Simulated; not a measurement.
# Geometry relaxation of C₂H₄GaN

The run: geometry relaxation of C₂H₄GaN, SMILES N=C=[CH][GaH2]. Method and program: HF/6-31G*, RHF.

The geometry comes from this level: PBE0-D4/def2-TZVP. Figures and captions count atoms from 1; the log counts them from 0 in places.

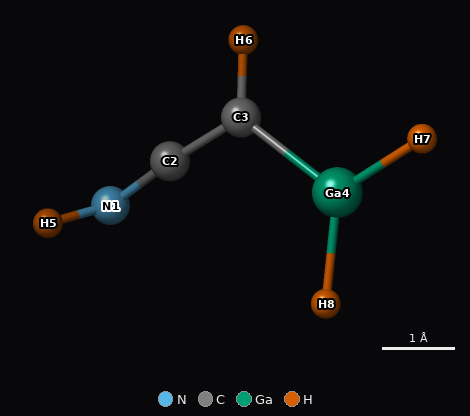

**Figure 1.** The input geometry (ball-and-stick view, seen at an oblique angle; atoms are numbered from 1 in the order of the input). Sticks mark near contacts. Bond lengths as drawn: C–C 1.31 Å, C–Ga 1.93 Å, C–H 1.08 Å, C–N 1.21 Å, Ga–H 1.56 Å and H–N 1.01 Å.

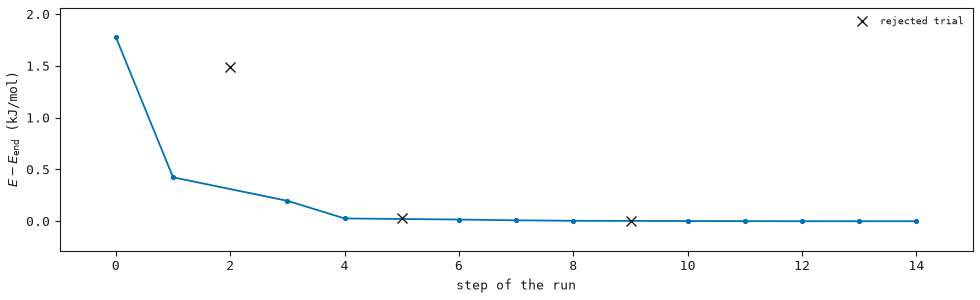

**Figure 2.** Progress of the relaxation, step by step (the first geometry is step 0 here and step 1 in the log).

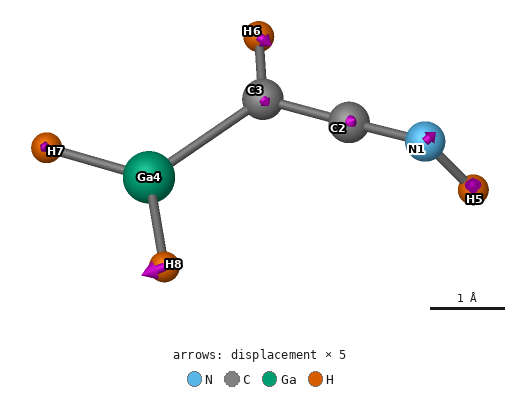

**Figure 3.** The starting structure with the displacements as pink arrows, magnified 5 times (ball-and-stick view, seen at a tilt). The two geometries are laid on each other by the best rigid fit. H8 moves most after the best rigid fit: 0.068 Å. By element the largest moves are H 0.068 Å, N 0.039 Å, C 0.029 Å, Ga 0.016 Å. Distances before and after: C3–Ga4 1.931 → 1.948 Å, Ga4–H7 1.565 → 1.577 Å, N1–H5 1.014 → 1.003 Å, C3–H6 1.084 → 1.077 Å. Over 14 geometry steps the energy falls by 1.78 kJ/mol. The largest force component goes from 0.44 to 0.00084 eV/Å. The line search rejected the trial steps at points 2, 5, 9 (counted from 0) and went back. (Atoms are counted from 1 in the order of the input.)

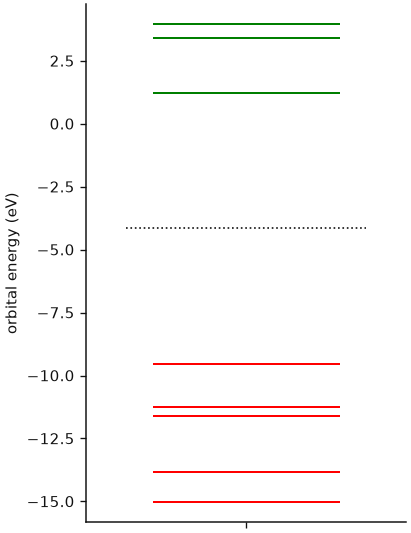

**Figure 4.** Orbital energies near the frontier; the dotted line parts filled from empty levels, and levels within 0.02 eV of each other stand side by side. Highest filled −9.53 eV, lowest empty 1.22 eV, 10.75 eV apart.

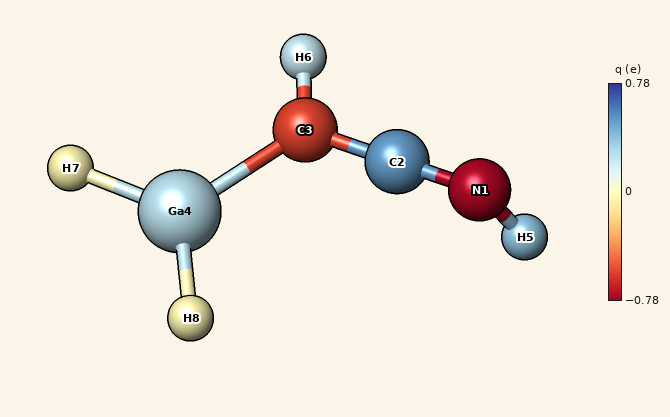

**Figure 5.** Mulliken charges, as the colour of each atom (ball-and-stick view, seen at a tilt; atoms are numbered from 1 in the order of the input). By element: N −0.74, C −0.57 to +0.52, Ga +0.27 and H −0.04 to +0.38 e.

The input that produced these results follows, with the program's output.

The input
```yaml
crystal:
  periodic: [false, false, false]
  atoms:
    - symbol: N
      position_ang: [0.336900, 2.061700, -0.854600]
    - symbol: C
      position_ang: [0.365600, 1.114900, -0.096000]
    - symbol: C
      position_ang: [0.472300, 0.025700, 0.622800]
    - symbol: Ga
      position_ang: [-0.381300, -1.593600, 0.007200]
    - symbol: H
      position_ang: [-0.411400, 2.740600, -0.770200]
    - symbol: H
      position_ang: [1.040500, 0.073900, 1.545200]
    - symbol: H
      position_ang: [-0.231900, -2.886400, 0.876300]
    - symbol: H
      position_ang: [-1.190600, -1.536800, -1.330700]
basis:
  gaussian:
    orbitals: "6-31G*"
hamiltonian:
  xc: hf
relax:
  f_tol: 0.002
output: {orbitals: {seedname: orbitals}}
```

Launch command:
```bash
dft run input.yaml --threads 1 --pin off --max-ram 3480MiB --events-out events.jsonl --progress --plain --runs-dir runs
```

The program's output
```
The last accepted step is kept in runs//last_step.txt (removed where the run ends without a failure and the disk answers)
Functional definition: HF
  name "HF"
  exchange = exact_x
  correlation = 0
971 factors; integrals over basis functions are off by at most 3.0e-4 eV
mean field evaluation 1: about -55928.4113 eV, gradient 2.9e1 eV
mean field evaluation 2: about -55928.4801 eV, gradient 2.9e1 eV
mean field evaluation 4: about -55930.6633 eV, gradient 3.7e0 eV
mean field evaluation 8: about -55930.7212 eV, gradient 2.1e-1 eV
mean field -55930.72173023 eV, -2055.4161123810 hartree, gradient 1.8e-5 eV, S^2 0.000000; 0 other end points of the search recorded, 0 dependent functions left out
the calculation of the forces begins
reference -55930.72173023 eV, -2055.4161123810 hartree; 27, 27 occupied and 61, 61 virtual orbitals, 971 factors
relax step   1: F+E_penalty+E_count = -55930.72173023 eV  Δ(F+E_penalty+E_count) = +0.000e0 eV  max|allowed force component| = 4.427e-1 eV/Å  Δτ_max = 0.0000 Å  (36 SCF iters, accepted)
these checks for a lower state are left out or cut short: starts, cluster_reference, orbital_swaps, neighbouring_geometries, increment
971 factors; integrals over basis functions are off by at most 2.9e-4 eV
mean field evaluation 16: about -55930.7358 eV, gradient 4.4e-4 eV
mean field -55930.73577524 eV, -2055.4166285258 hartree, gradient 2.7e-5 eV, S^2 0.000000; 0 other end points of the search recorded, 0 dependent functions left out
[... from here on the field's lines of each further geometry are left out, up to the last ...]
relax step   2: F+E_penalty+E_count = -55930.73577524 eV  Δ(F+E_penalty+E_count) = -1.405e-2 eV  max|allowed force component| = 1.128e-1 eV/Å  Δτ_max = 0.0318 Å  (37 SCF iters, accepted)
relax step   3: F+E_penalty+E_count = -55930.72470382 eV  Δ(F+E_penalty+E_count) = +1.107e-2 eV  max|allowed force component| = 5.389e-1 eV/Å  Δτ_max = 0.0765 Å  (36 SCF iters, rejected (line search))
relax step   4: F+E_penalty+E_count = -55930.73812707 eV  Δ(F+E_penalty+E_count) = -2.352e-3 eV  max|allowed force component| = 1.786e-1 eV/Å  Δτ_max = 0.0284 Å  (36 SCF iters, accepted)
relax step   5: F+E_penalty+E_count = -55930.73989163 eV  Δ(F+E_penalty+E_count) = -1.765e-3 eV  max|allowed force component| = 4.169e-2 eV/Å  Δτ_max = 0.0153 Å  (35 SCF iters, accepted)
relax step   6: F+E_penalty+E_count = -55930.73984698 eV  Δ(F+E_penalty+E_count) = +4.465e-5 eV  max|allowed force component| = 4.808e-2 eV/Å  Δτ_max = 0.0057 Å  (29 SCF iters, rejected (line search))
relax step   7: F+E_penalty+E_count = -55930.74000241 eV  Δ(F+E_penalty+E_count) = -1.108e-4 eV  max|allowed force component| = 2.051e-2 eV/Å  Δτ_max = 0.0027 Å  (30 SCF iters, accepted)
relax step   8: F+E_penalty+E_count = -55930.74007804 eV  Δ(F+E_penalty+E_count) = -7.562e-5 eV  max|allowed force component| = 1.685e-2 eV/Å  Δτ_max = 0.0066 Å  (29 SCF iters, accepted)
relax step   9: F+E_penalty+E_count = -55930.74012713 eV  Δ(F+E_penalty+E_count) = -4.909e-5 eV  max|allowed force component| = 2.907e-2 eV/Å  Δτ_max = 0.0081 Å  (30 SCF iters, accepted)
relax step  10: F+E_penalty+E_count = -55930.74009967 eV  Δ(F+E_penalty+E_count) = +2.746e-5 eV  max|allowed force component| = 1.773e-2 eV/Å  Δτ_max = 0.0094 Å  (29 SCF iters, rejected (line search))
relax step  11: F+E_penalty+E_count = -55930.74015034 eV  Δ(F+E_penalty+E_count) = -2.321e-5 eV  max|allowed force component| = 1.718e-2 eV/Å  Δτ_max = 0.0045 Å  (29 SCF iters, accepted)
relax step  12: F+E_penalty+E_count = -55930.74016082 eV  Δ(F+E_penalty+E_count) = -1.048e-5 eV  max|allowed force component| = 7.364e-3 eV/Å  Δτ_max = 0.0021 Å  (28 SCF iters, accepted)
relax step  13: F+E_penalty+E_count = -55930.74017099 eV  Δ(F+E_penalty+E_count) = -1.017e-5 eV  max|allowed force component| = 3.496e-3 eV/Å  Δτ_max = 0.0011 Å  (24 SCF iters, accepted)
relax step  14: F+E_penalty+E_count = -55930.74017136 eV  Δ(F+E_penalty+E_count) = -3.661e-7 eV  max|allowed force component| = 2.329e-3 eV/Å  Δτ_max = 0.0002 Å  (23 SCF iters, accepted)
the calculation of the forces begins
reference -55930.74017174 eV, -2055.4167900941 hartree; 27, 27 occupied and 61, 61 virtual orbitals, 971 factors
relax step  15: F+E_penalty+E_count = -55930.74017174 eV  Δ(F+E_penalty+E_count) = -3.829e-7 eV  max|allowed force component| = 8.428e-4 eV/Å  Δτ_max = 0.0002 Å  (23 SCF iters, accepted)
971 factors; integrals over basis functions are off by at most 2.9e-4 eV
mean field evaluation 96: about -55930.7402 eV, gradient 2.3e-5 eV
mean field -55930.74017174 eV, -2055.4167900941 hartree, gradient 2.3e-5 eV, S^2 0.000000; 1 other end points of the search recorded, 0 dependent functions left out
the calculation of the forces begins
reference -55930.74017174 eV, -2055.4167900941 hartree; 27, 27 occupied and 61, 61 virtual orbitals, 971 factors
Total energy: -55930.74017174 eV, -2055.4167900941 hartree
Atom 0 at     0.359633     2.092017    -0.845165 Å, force    -0.000276    -0.000511     0.000443 eV/Å
Atom 1 at     0.381438     1.128940    -0.115513 Å, force    -0.000137    -0.000175    -0.000144 eV/Å
Atom 2 at     0.458507     0.040473     0.606038 Å, force     0.000843     0.000243     0.000280 eV/Å
Atom 3 at    -0.387021    -1.608258     0.004044 Å, force    -0.000003     0.000046     0.000096 eV/Å
Atom 4 at    -0.393157     2.744057    -0.722278 Å, force     0.000088     0.000547    -0.000198 eV/Å
Atom 5 at     1.020416     0.106619     1.522368 Å, force    -0.000531    -0.000111    -0.000487 eV/Å
Atom 6 at    -0.229490    -2.902799     0.890752 Å, force    -0.000026    -0.000063     0.000046 eV/Å
Atom 7 at    -1.210227    -1.601050    -1.340247 Å, force     0.000042     0.000024    -0.000035 eV/Å
Dipole moment:    -0.219527     0.111731     0.251572 e Å
```

Trajectory as extended XYZ (Å, eV, eV/Å), 13 of the 15 frames kept, from step=1 to step=15
```
8
Properties=species:S:1:pos:R:3:forces:R:3 step=1 energy=-55930.72173
N     0.3369    2.0617   -0.8546   -0.2918  -0.0530   0.3451
C     0.3656    1.1149   -0.0960    0.0802   0.4404  -0.3371
C     0.4723    0.0257    0.6228    0.1596   0.2775   0.3171
Ga   -0.3813   -1.5936    0.0072   -0.0414  -0.0942  -0.0346
H    -0.4114    2.7406   -0.7702    0.3476  -0.4427   0.0624
H     1.0405    0.0739    1.5452   -0.1424   0.0885  -0.2811
H    -0.2319   -2.8864    0.8763   -0.0029  -0.1732   0.0752
H    -1.1906   -1.5368   -1.3307   -0.1091  -0.0432  -0.1472
8
Properties=species:S:1:pos:R:3:forces:R:3 step=2 energy=-55930.73578
N     0.3499    2.0751   -0.8426   -0.1128   0.1096  -0.0549
C     0.3750    1.1287   -0.0931    0.0677  -0.0207  -0.0633
C     0.4717    0.0392    0.6247    0.0246   0.0218   0.0918
Ga   -0.3822   -1.5946    0.0068   -0.0159  -0.0594  -0.0180
H    -0.4118    2.7271   -0.7689    0.1046  -0.0871   0.0820
H     1.0416    0.0935    1.5383   -0.0639   0.0443  -0.0386
H    -0.2380   -2.9048    0.8701    0.0093  -0.0144   0.0205
H    -1.2063   -1.5641   -1.3353   -0.0137   0.0058  -0.0194
8
Properties=species:S:1:pos:R:3:forces:R:3 step=3 energy=-55930.72470 accepted=F
N     0.3360    2.0657   -0.8682    0.0663   0.5389  -0.0437
C     0.3755    1.1255   -0.1168    0.0569  -0.3173   0.0999
C     0.4795    0.0421    0.6085   -0.2788  -0.0893   0.0562
Ga   -0.3759   -1.6076    0.0064   -0.0518  -0.0095   0.0144
H    -0.3730    2.7614   -0.7126   -0.0437  -0.1797  -0.1256
H     1.0060    0.1279    1.5421    0.1668  -0.0427  -0.0347
H    -0.2314   -2.9230    0.8743    0.0235   0.0829  -0.0227
H    -1.2167   -1.5922   -1.3338    0.0609   0.0165   0.0560
8
Properties=species:S:1:pos:R:3:forces:R:3 step=5 energy=-55930.73989
N     0.3576    2.0812   -0.8514   -0.0265   0.0350   0.0128
C     0.3827    1.1263   -0.1112   -0.0085  -0.0417   0.0119
C     0.4594    0.0417    0.6174    0.0029   0.0350  -0.0350
Ga   -0.3865   -1.6038    0.0058    0.0023  -0.0022   0.0044
H    -0.3975    2.7328   -0.7341    0.0327  -0.0219  -0.0031
H     1.0230    0.1100    1.5323   -0.0037  -0.0040   0.0038
H    -0.2252   -2.9082    0.8777   -0.0026   0.0047  -0.0013
H    -1.2135   -1.5801   -1.3365    0.0034  -0.0048   0.0065
8
Properties=species:S:1:pos:R:3:forces:R:3 step=6 energy=-55930.73985 accepted=F
N     0.3554    2.0829   -0.8483    0.0093   0.0100  -0.0366
C     0.3818    1.1244   -0.1134   -0.0151   0.0209   0.0481
C     0.4608    0.0412    0.6161    0.0036  -0.0152  -0.0320
Ga   -0.3858   -1.6047    0.0065    0.0017   0.0030  -0.0003
H    -0.3984    2.7354   -0.7339    0.0094  -0.0178   0.0178
H     1.0260    0.1094    1.5303   -0.0107   0.0046  -0.0058
H    -0.2300   -2.9078    0.8807   -0.0010   0.0012   0.0011
H    -1.2096   -1.5809   -1.3381    0.0028  -0.0067   0.0077
8
Properties=species:S:1:pos:R:3:forces:R:3 step=7 energy=-55930.74000
N     0.3579    2.0833   -0.8498   -0.0076   0.0193  -0.0020
C     0.3827    1.1262   -0.1126   -0.0083  -0.0131   0.0145
C     0.4601    0.0415    0.6151   -0.0009   0.0074  -0.0205
Ga   -0.3860   -1.6047    0.0059    0.0016   0.0004   0.0016
H    -0.3970    2.7344   -0.7325    0.0151  -0.0111   0.0016
H     1.0219    0.1101    1.5311   -0.0010  -0.0015   0.0005
H    -0.2264   -2.9081    0.8793   -0.0008   0.0033   0.0015
H    -1.2130   -1.5828   -1.3363    0.0018  -0.0047   0.0028
8
Properties=species:S:1:pos:R:3:forces:R:3 step=8 energy=-55930.74008
N     0.3582    2.0859   -0.8482   -0.0002   0.0166  -0.0015
C     0.3820    1.1272   -0.1131    0.0000   0.0114  -0.0059
C     0.4599    0.0411    0.6113   -0.0003  -0.0168   0.0101
Ga   -0.3858   -1.6051    0.0044   -0.0071  -0.0081  -0.0003
H    -0.3956    2.7377   -0.7293    0.0039  -0.0044   0.0008
H     1.0203    0.1061    1.5284    0.0031   0.0086  -0.0029
H    -0.2264   -2.9038    0.8843   -0.0007  -0.0032   0.0003
H    -1.2125   -1.5890   -1.3377    0.0013  -0.0041  -0.0007
8
Properties=species:S:1:pos:R:3:forces:R:3 step=9 energy=-55930.74013
N     0.3598    2.0907   -0.8461   -0.0273   0.0226   0.0024
C     0.3822    1.1288   -0.1149   -0.0006   0.0025   0.0043
C     0.4592    0.0412    0.6077   -0.0086  -0.0153  -0.0143
Ga   -0.3859   -1.6074    0.0046   -0.0062   0.0006  -0.0038
H    -0.3950    2.7421   -0.7253    0.0291  -0.0228  -0.0019
H     1.0199    0.1055    1.5243    0.0101   0.0117   0.0133
H    -0.2290   -2.9041    0.8883    0.0021   0.0026   0.0007
H    -1.2111   -1.5969   -1.3387    0.0014  -0.0018  -0.0006
8
Properties=species:S:1:pos:R:3:forces:R:3 step=10 energy=-55930.74010 accepted=F
N     0.3588    2.0913   -0.8470   -0.0016   0.0081   0.0129
C     0.3811    1.1281   -0.1173   -0.0035   0.0136   0.0081
C     0.4574    0.0408    0.6061   -0.0154  -0.0061  -0.0177
Ga   -0.3883   -1.6083    0.0045    0.0068  -0.0003  -0.0001
H    -0.3906    2.7467   -0.7184    0.0062  -0.0171  -0.0113
H     1.0194    0.1074    1.5220    0.0111  -0.0001   0.0036
H    -0.2280   -2.9026    0.8912   -0.0030  -0.0002   0.0008
H    -1.2098   -1.6034   -1.3410   -0.0007   0.0021   0.0036
8
Properties=species:S:1:pos:R:3:forces:R:3 step=11 energy=-55930.74015
N     0.3603    2.0920   -0.8447    0.0022  -0.0119  -0.0065
C     0.3815    1.1286   -0.1153   -0.0011   0.0172  -0.0008
C     0.4576    0.0407    0.6068    0.0036  -0.0122  -0.0023
Ga   -0.3881   -1.6076    0.0040    0.0066  -0.0021   0.0006
H    -0.3933    2.7431   -0.7229   -0.0033   0.0092   0.0039
H     1.0207    0.1061    1.5223   -0.0035   0.0013   0.0036
H    -0.2281   -2.9019    0.8905   -0.0031  -0.0024   0.0003
H    -1.2106   -1.6010   -1.3406   -0.0014   0.0009   0.0012
8
Properties=species:S:1:pos:R:3:forces:R:3 step=13 energy=-55930.74017
N     0.3598    2.0920   -0.8453   -0.0004  -0.0017   0.0017
C     0.3816    1.1289   -0.1157   -0.0010   0.0035  -0.0011
C     0.4585    0.0406    0.6060   -0.0005  -0.0032  -0.0003
Ga   -0.3870   -1.6082    0.0040    0.0003   0.0002   0.0000
H    -0.3932    2.7438   -0.7222    0.0006   0.0005  -0.0009
H     1.0201    0.1066    1.5225    0.0012   0.0007   0.0007
H    -0.2292   -2.9028    0.8906   -0.0002   0.0001   0.0000
H    -1.2104   -1.6009   -1.3401    0.0000  -0.0001  -0.0002
8
Properties=species:S:1:pos:R:3:forces:R:3 step=14 energy=-55930.74017
N     0.3597    2.0920   -0.8452   -0.0003  -0.0015   0.0013
C     0.3816    1.1289   -0.1156   -0.0007   0.0023  -0.0008
C     0.4585    0.0405    0.6060    0.0002  -0.0021  -0.0001
Ga   -0.3870   -1.6082    0.0040    0.0001   0.0001   0.0002
H    -0.3932    2.7439   -0.7222    0.0003   0.0007  -0.0007
H     1.0202    0.1066    1.5225    0.0004   0.0004   0.0002
H    -0.2293   -2.9028    0.8907   -0.0001   0.0000   0.0000
H    -1.2104   -1.6010   -1.3402    0.0000   0.0000  -0.0002
8
Properties=species:S:1:pos:R:3:forces:R:3 step=15 energy=-55930.74017
N     0.3596    2.0920   -0.8452   -0.0003  -0.0005   0.0004
C     0.3814    1.1289   -0.1155   -0.0001  -0.0002  -0.0001
C     0.4585    0.0405    0.6060    0.0008   0.0002   0.0003
Ga   -0.3870   -1.6083    0.0040    0.0000   0.0000   0.0001
H    -0.3932    2.7441   -0.7223    0.0001   0.0005  -0.0002
H     1.0204    0.1066    1.5224   -0.0005  -0.0001  -0.0005
H    -0.2295   -2.9028    0.8908    0.0000  -0.0001   0.0000
H    -1.2102   -1.6011   -1.3402    0.0000   0.0000   0.0000
```

Key numbers

| quantity | value |
| --- | --- |
| outcome | converged |
| total energy | −2055.416790 hartree |
| basis functions | 88 |
| largest force | 0.001 eV/Å |
| SCF solution under orbital rotations | stable |
| HOMO | −9.53 eV |
| LUMO | 1.22 eV |
| dipole moment | 1.69 D |
| hardware | 1 thread of Arm Neoverse N1, 112 GiB of memory available, shared host |
| wall time | 62 s |
| peak memory | 0.17 GiB |
